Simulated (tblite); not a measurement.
## Run report: CH$_{7}$Cl$_{2}$PSi$_{2}$, geometry relaxation (part 1 of 2)

System: CH$_{7}$Cl$_{2}$PSi$_{2}$.
Method: GFN2-xTB geometry optimisation, gas phase (tblite 0.8.0).

It belongs to a series of runs on one base structure; here: H on Si replaced by CH2Cl.

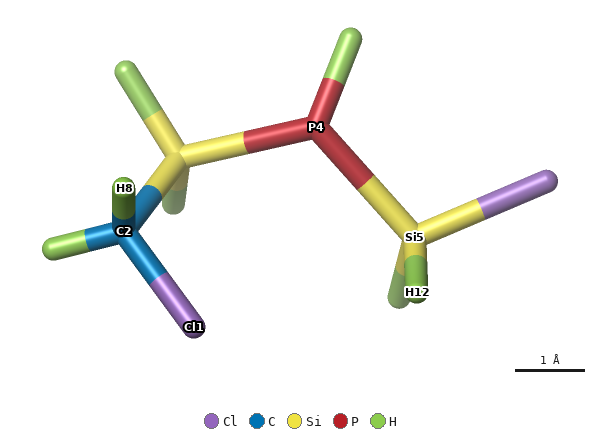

Fig. 1: The input geometry (stick view, seen at a tilt; atoms are numbered from 1 in the order of the input). Bond lengths as drawn: Cl–Si 2.10 Å, C–Cl 1.76 Å, C–H 1.09 to 1.10 Å, C–Si 1.89 Å, H–P 1.44 Å, H–Si 1.46 to 1.48 Å and P–Si 2.16 to 2.17 Å.

## Input
```
{"job": {"kind": "relax", "xc": "GFN2-xTB", "basis": "xTB"}, "charge": 0, "multiplicity": 1}
Cl    -1.451600    -0.088300    -1.846200
C     -2.186600    -0.168300    -0.244500
Si    -0.965400     0.510500     1.025100
P      0.879400    -0.595900     0.794600
Si     2.090900    -0.067100    -0.929600
Cl     4.101900    -0.510800    -0.514600
H     -3.152300     0.338100    -0.177000
H     -2.299700    -1.232100     0.020600
H     -1.542600     0.185800     2.348900
H     -0.857300     1.955400     0.877900
H      1.632800    -0.777100     2.010300
H      1.743100    -0.897700    -2.090400
H      2.003200     1.348000    -1.292900
```

The first line tells a small driver script what to run in tblite; the rest is the geometry in Å.

Run on 1 CPU thread, shared host.

Command:
```bash
OMP_NUM_THREADS=1 python <driver script> task.json out
```

## Log
```
step      E/eV     max force
  0    -566.25109    2.094
  1    -566.39755    1.341
  2    -566.52805    1.319
  3    -566.58094    1.190
  4    -566.67930    1.082
  5    -566.70851    0.664
  6    -566.74750    0.523
  7    -566.76582    0.397
  8    -566.78915    0.510
  9    -566.80790    0.454
 10    -566.82162    0.257
 11    -566.82863    0.203
 12    -566.83413    0.206
 13    -566.84025    0.222
 14    -566.84678    0.306
 15    -566.85351    0.324
 16    -566.85922    0.314
 17    -566.86253    0.171
 18    -566.86409    0.107
 19    -566.86540    0.124
 20    -566.86729    0.127
 21    -566.86942    0.184
 22    -566.87149    0.185
 23    -566.87303    0.129
 24    -566.87393    0.076
 25    -566.87454    0.057
 26    -566.87503    0.050
 27    -566.87548    0.060
 28    -566.87598    0.078
 29    -566.87655    0.072
 30    -566.87715    0.061
 31    -566.87767    0.050
 32    -566.87810    0.049
 33    -566.87856    0.057
 34    -566.87908    0.066
 35    -566.87957    0.062
 36    -566.87992    0.051
 37    -566.88018    0.046
 38    -566.88043    0.041
 39    -566.88070    0.052
 40    -566.88095    0.044
 41    -566.88118    0.039
 42    -566.88139    0.033
 43    -566.88159    0.036
 44    -566.88171    0.026
 45    -566.88176    0.018
 46    -566.88179    0.016
 47    -566.88184    0.025
 48    -566.88191    0.033
 49    -566.88198    0.027
 50    -566.88203    0.020
 51    -566.88205    0.015
 52    -566.88209    0.017
 53    -566.88214    0.024
 54    -566.88221    0.024
 55    -566.88226    0.022
 56    -566.88231    0.023
 57    -566.88237    0.021
 58    -566.88245    0.027
 59    -566.88253    0.021
 60    -566.88259    0.018
 61    -566.88263    0.017
 62    -566.88268    0.024
 63    -566.88277    0.033
 64    -566.88290    0.031
 65    -566.88300    0.019
 66    -566.88303    0.012
 67    -566.88305    0.013
 68    -566.88307    0.016
 69    -566.88312    0.021
 70    -566.88317    0.024
 71    -566.88322    0.017
 72    -566.88324    0.011
 73    -566.88326    0.012
 74    -566.88329    0.016
 75    -566.88335    0.030
 76    -566.88345    0.041
 77    -566.88357    0.038
 78    -566.88364    0.023
 79    -566.88369    0.020
 80    -566.88374    0.025
 81    -566.88385    0.036
 82    -566.88403    0.050
 83    -566.88424    0.046
 84    -566.88436    0.020
 85    -566.88440    0.014
 86    -566.88442    0.013
 87    -566.88445    0.017
 88    -566.88452    0.025
 89    -566.88461    0.028
 90    -566.88471    0.025
 91    -566.88476    0.013
 92    -566.88477    0.006
```

## Trajectory as extended XYZ (Å, eV, eV/Å), 17 of the 93 frames kept, from step=0 to step=92
```
13
Properties=species:S:1:pos:R:3:forces:R:3 step=0 energy=-566.25109
Cl   -1.4516   -0.0883   -1.8462   -0.1530   0.0920  -0.2360
C    -2.1866   -0.1683   -0.2445    0.0040  -0.6000   0.6780
Si   -0.9654    0.5105    1.0251   -0.2000   0.7700   1.0860
P     0.8794   -0.5959    0.7946    0.4960  -1.7850   0.9750
Si    2.0909   -0.0671   -0.9296    1.3610   0.1420  -0.3760
Cl    4.1019   -0.5108   -0.5146   -0.9650   0.2300  -0.1470
H    -3.1523    0.3381   -0.1770    0.1980  -0.1770  -0.4610
H    -2.2997   -1.2321    0.0206   -0.2900   0.2940  -0.4090
H    -1.5426    0.1858    2.3489    0.1540   0.0550  -0.2070
H    -0.8573    1.9554    0.8779   -0.0520   0.2250  -0.0660
H     1.6328   -0.7771    2.0103   -0.6060   0.6990  -1.0530
H     1.7431   -0.8977   -2.0904   -0.0190   0.0270   0.2200
H     2.0032    1.3480   -1.2929    0.0720   0.0280  -0.0050
13
Properties=species:S:1:pos:R:3:forces:R:3 step=6 energy=-566.74750
Cl   -1.4796   -0.0703   -1.8340    0.1760   0.0350  -0.0620
C    -2.1524   -0.1866   -0.1906   -0.0320  -0.0350  -0.0400
Si   -0.9065    0.5321    1.0885   -0.1990  -0.1110  -0.0550
P     0.8344   -0.8374    0.7597    0.0020  -0.0780   0.2050
Si    2.1213   -0.0590   -0.9153    0.0530  -0.0740   0.1170
Cl    4.0629   -0.4900   -0.5131   -0.1830   0.0960   0.0340
H    -3.1127    0.3166   -0.2379   -0.0100   0.1310   0.1490
H    -2.3449   -1.2451   -0.0228    0.0630  -0.0010   0.0610
H    -1.5321    0.1964    2.3869    0.2120   0.1410  -0.1260
H    -0.8551    1.9992    0.8727    0.0920  -0.3180   0.0710
H     1.5981   -0.6213    1.9181   -0.1710   0.2550  -0.4230
H     1.7415   -0.8901   -2.0496   -0.0220  -0.0230  -0.0610
H     2.0206    1.3560   -1.2805    0.0200  -0.0200   0.1310
13
Properties=species:S:1:pos:R:3:forces:R:3 step=12 energy=-566.83413
Cl   -1.4388   -0.0555   -1.8315   -0.0420  -0.0060   0.0550
C    -2.1593   -0.1952   -0.2046   -0.0180  -0.0100   0.0030
Si   -0.9129    0.4788    1.0668    0.0640  -0.0230   0.0290
P     0.7960   -0.9124    0.7503    0.1620   0.0810  -0.0380
Si    2.0932   -0.0847   -0.8945   -0.1970  -0.0150  -0.0570
Cl    4.0231   -0.4607   -0.4849    0.1060  -0.0340   0.1190
H    -3.1007    0.3447   -0.2130   -0.0170  -0.0370  -0.0680
H    -2.3462   -1.2518   -0.0258   -0.0920   0.0120  -0.1100
H    -1.4740    0.2350    2.3946    0.0010  -0.0470   0.1020
H    -0.8122    1.9265    0.8856    0.1200   0.0550  -0.0750
H     1.5660   -0.4772    1.8102    0.0200   0.0650   0.0600
H     1.7364   -0.8882   -2.0525   -0.0210  -0.0390  -0.1280
H     2.0250    1.3412   -1.2184   -0.0840  -0.0010   0.1090
13
Properties=species:S:1:pos:R:3:forces:R:3 step=17 energy=-566.86253
Cl   -1.4299   -0.0499   -1.8202   -0.0140   0.0360  -0.0060
C    -2.1699   -0.1994   -0.2041    0.0020  -0.0060  -0.0020
Si   -0.9059    0.4537    1.0733   -0.0010  -0.0090  -0.0320
P     0.8262   -0.9119    0.7546   -0.1080  -0.0630   0.1160
Si    2.0671   -0.1065   -0.9243    0.0820   0.0020   0.0330
Cl    3.9976   -0.4531   -0.4331   -0.0470  -0.0300  -0.0230
H    -3.1073    0.3482   -0.2241    0.0240   0.0250  -0.0150
H    -2.3841   -1.2562   -0.0669   -0.0280  -0.0100   0.0280
H    -1.4401    0.2337    2.4229    0.0180  -0.0240  -0.0450
H    -0.7422    1.8977    0.8606    0.0270  -0.0480  -0.0400
H     1.5692   -0.3922    1.7933    0.0950   0.0270   0.0290
H     1.7276   -0.8975   -2.1030    0.0300   0.0570   0.0110
H     1.9873    1.3339   -1.1467   -0.0790   0.0420  -0.0540
13
Properties=species:S:1:pos:R:3:forces:R:3 step=23 energy=-566.87303
Cl   -1.4343   -0.0351   -1.8212    0.0020  -0.0250  -0.0410
C    -2.1765   -0.2031   -0.2091    0.0100   0.0240   0.0210
Si   -0.9040    0.4395    1.0643    0.0330  -0.0090   0.0300
P     0.8349   -0.9213    0.7944    0.1250  -0.0320   0.0080
Si    2.0568   -0.1084   -0.9088   -0.0340   0.0180   0.0270
Cl    3.9820   -0.4686   -0.4226   -0.0140   0.0130  -0.0190
H    -3.1030    0.3617   -0.2319   -0.0100   0.0130   0.0320
H    -2.4097   -1.2570   -0.0718    0.0090   0.0260  -0.0300
H    -1.4272    0.2202    2.4162   -0.0280   0.0140  -0.0180
H    -0.7038    1.8726    0.8274   -0.0130  -0.0080  -0.0230
H     1.6063   -0.3614    1.8015   -0.0580  -0.0120  -0.0420
H     1.7402   -0.8709   -2.1126   -0.0090   0.0120   0.0460
H     1.9340    1.3322   -1.1435   -0.0130  -0.0340   0.0090
13
Properties=species:S:1:pos:R:3:forces:R:3 step=29 energy=-566.87655
Cl   -1.4381   -0.0371   -1.8290   -0.0140   0.0120  -0.0190
C    -2.1725   -0.1969   -0.2113    0.0030  -0.0230  -0.0090
Si   -0.8878    0.4214    1.0617   -0.0420   0.0180  -0.0020
P     0.8531   -0.9418    0.8108    0.0010  -0.0140  -0.0460
Si    2.0479   -0.1080   -0.8977   -0.0360   0.0130  -0.0050
Cl    3.9729   -0.4653   -0.4237    0.0470   0.0210  -0.0060
H    -3.0967    0.3738   -0.2214    0.0390   0.0240   0.0070
H    -2.4163   -1.2484   -0.0843   -0.0020  -0.0160   0.0080
H    -1.4295    0.2225    2.4098   -0.0060   0.0040  -0.0160
H    -0.6892    1.8526    0.8081    0.0180  -0.0090  -0.0020
H     1.6085   -0.3394    1.7971    0.0280   0.0060   0.0660
H     1.7363   -0.8624   -2.1042   -0.0320  -0.0280  -0.0020
H     1.9071    1.3296   -1.1336   -0.0050  -0.0100   0.0260
13
Properties=species:S:1:pos:R:3:forces:R:3 step=34 energy=-566.87908
Cl   -1.4503   -0.0377   -1.8441   -0.0130   0.0120   0.0140
C    -2.1658   -0.1974   -0.2174    0.0060  -0.0050  -0.0140
Si   -0.8819    0.4127    1.0569    0.0510  -0.0180  -0.0190
P     0.8686   -0.9476    0.8222   -0.0240   0.0300   0.0540
Si    2.0437   -0.1056   -0.8951    0.0280  -0.0310   0.0190
Cl    3.9799   -0.4508   -0.4361   -0.0310   0.0370  -0.0340
H    -3.0788    0.3907   -0.2091    0.0010  -0.0180  -0.0300
H    -2.4194   -1.2464   -0.0908   -0.0210  -0.0060  -0.0020
H    -1.4425    0.2245    2.3971   -0.0010  -0.0010   0.0130
H    -0.6770    1.8401    0.7928    0.0240   0.0190   0.0080
H     1.6152   -0.3438    1.8219   -0.0190  -0.0210  -0.0400
H     1.7179   -0.8690   -2.0945   -0.0080   0.0030   0.0230
H     1.8860    1.3309   -1.1216    0.0070  -0.0020   0.0070
13
Properties=species:S:1:pos:R:3:forces:R:3 step=40 energy=-566.88095
Cl   -1.4605   -0.0334   -1.8540    0.0320  -0.0050  -0.0230
C    -2.1593   -0.1993   -0.2234   -0.0280   0.0080  -0.0020
Si   -0.8705    0.4040    1.0504   -0.0340   0.0170   0.0060
P     0.8746   -0.9576    0.8407    0.0210  -0.0390   0.0040
Si    2.0367   -0.1117   -0.8831   -0.0060   0.0070  -0.0070
Cl    3.9811   -0.4234   -0.4561    0.0180   0.0050  -0.0090
H    -3.0654    0.3978   -0.2107   -0.0360   0.0110   0.0020
H    -2.4306   -1.2446   -0.1004    0.0230  -0.0070   0.0020
H    -1.4452    0.2278    2.3872    0.0080   0.0000   0.0060
H    -0.6511    1.8292    0.7838    0.0140   0.0120   0.0040
H     1.6186   -0.3394    1.8294    0.0030  -0.0010   0.0100
H     1.6986   -0.8738   -2.0786   -0.0060  -0.0080   0.0060
H     1.8688    1.3249   -1.1029   -0.0090   0.0010   0.0010
13
Properties=species:S:1:pos:R:3:forces:R:3 step=46 energy=-566.88179
Cl   -1.4577   -0.0339   -1.8587    0.0030   0.0080   0.0040
C    -2.1621   -0.1956   -0.2281    0.0090   0.0020   0.0090
Si   -0.8705    0.4041    1.0475   -0.0060   0.0030   0.0080
P     0.8764   -0.9643    0.8488    0.0010   0.0040  -0.0120
Si    2.0343   -0.1141   -0.8778   -0.0060   0.0050  -0.0010
Cl    3.9865   -0.4082   -0.4709    0.0000  -0.0030  -0.0020
H    -3.0717    0.3981   -0.2149    0.0090  -0.0030  -0.0130
H    -2.4274   -1.2426   -0.1043    0.0090   0.0030   0.0030
H    -1.4445    0.2292    2.3853    0.0040   0.0030  -0.0050
H    -0.6370    1.8289    0.7842    0.0000  -0.0120   0.0010
H     1.6203   -0.3436    1.8368   -0.0090  -0.0010   0.0040
H     1.6886   -0.8796   -2.0691    0.0020  -0.0050   0.0030
H     1.8604    1.3222   -1.0963   -0.0150  -0.0050   0.0000
```

Timing: the GFN2-xTB geometry optimisation behind this (13 atoms in its input) needed 1.5 s of wall time on one thread of Arm Neoverse N1, with a peak memory of 0.18 GiB. The machine was shared with other jobs.
